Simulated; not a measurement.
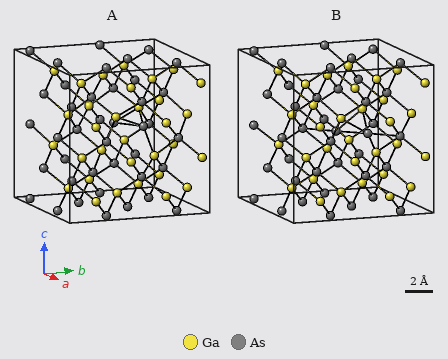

Two geometries of a defect cell of composition Ga32As33, drawn at one scale. One is the start of a relaxation, the other its converged end. A ball-and-stick model of the cell of the calculation (origin shifted), seen slightly off an axis.

Method: DFT, PBEsol, PAW, plane waves. (plane-wave cutoff 420 eV; k-point mesh 1 × 1 × 1; mesh shifted by (0.25, 0.25, 0.25); collinear spin; atoms relaxed in a fixed cell; force threshold 0.03 eV/Å; at most 80 steps)

Which one is relaxed?

Answer. Structure A is the relaxed one. An As atom moves most: 0.68 Å roughly along +c. Largest moves by element: As 0.68 Å, Ga 0.30 Å. The lattice vectors keep their values. Near-neighbour distances that change, for instance: As–Ga 1.551 → 2.399 Å, As–Ga 1.562 → 2.363 Å, As–As 3.571 → 3.180 Å, As–As 3.531 → 3.156 Å. Bond angles that change, for instance: Ga–As–Ga 93.3° → 113.3°, Ga–As–Ga 133.4° → 119.8°, Ga–As–Ga 92.7° → 105.5°. After 7 geometry steps the energy has fallen by 22.150 eV per cell of the calculation. Largest force component: 42 eV/Å at the start, 0.018 eV/Å at the end. The run took 22 s on 1 × NVIDIA GB300 Max-Q with 8 threads of Arm Neoverse-V2, peak memory 2.4 GiB.
